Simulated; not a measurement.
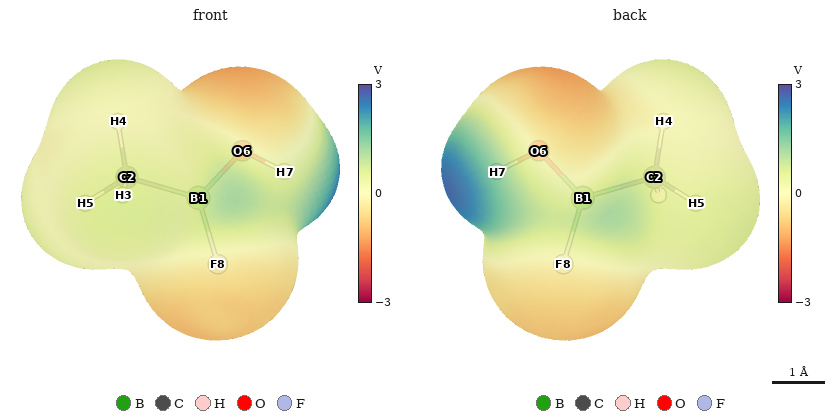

*CH4BFO. The electrostatic potential painted on the density surface at 0.002 e/bohr³, seen from the front and from behind; red is negative and blue positive.*

Theory: RKS PBE0-D4/def2-SVP.

The calculation's input:

```
crystal:
  periodic: [false, false, false]
  atoms:
    - { symbol: B, position_ang: [0.0, 0.0, 0.0] }
    - { symbol: C, position_ang: [0.0, 0.0, 1.6] }
    - { symbol: H, position_ang: [-0.9996, -0.3092, 1.9705] }
    - { symbol: H, position_ang: [0.7676, -0.7111, 1.9705] }
    - { symbol: H, position_ang: [0.232, 1.0203, 1.9705] }
    - { symbol: O, position_ang: [1.2211, 0.0, -0.705] }
    - { symbol: H, position_ang: [1.5209, -0.9519, -0.8599] }
    - { symbol: F, position_ang: [-1.1431, 0.0, -0.66] }
basis:
  gaussian: { orbitals: def2-SVP }
hamiltonian:
  xc: pbe0
  dispersion: d4
relax:
  f_tol: 0.02
  max_steps: 40
output:
  orbitals: {}
```

Launched as:

```sh
dft run input.yaml --threads 1 --pin off --max-ram 2048MiB --backend cpu --events-out ev --progress --plain --runs-dir out
```

The fields are those of the relaxed geometry.

### Where is the surface potential most negative and most positive?

The most negative region (about −1.3 V, or −30 kcal/mol for a unit charge) lies over O6, the most positive (about +2.6 V, or +60 kcal/mol for a unit charge) over H7. O6 is a likely acceptor of a hydrogen bond.

The PBE0-D4/def2-SVP relaxation behind this (8 atoms in its input) took 50 s on one thread of Arm Neoverse V1, with a peak memory of 0.14 GiB. The host was shared, so the time is rough. The program was a development build.
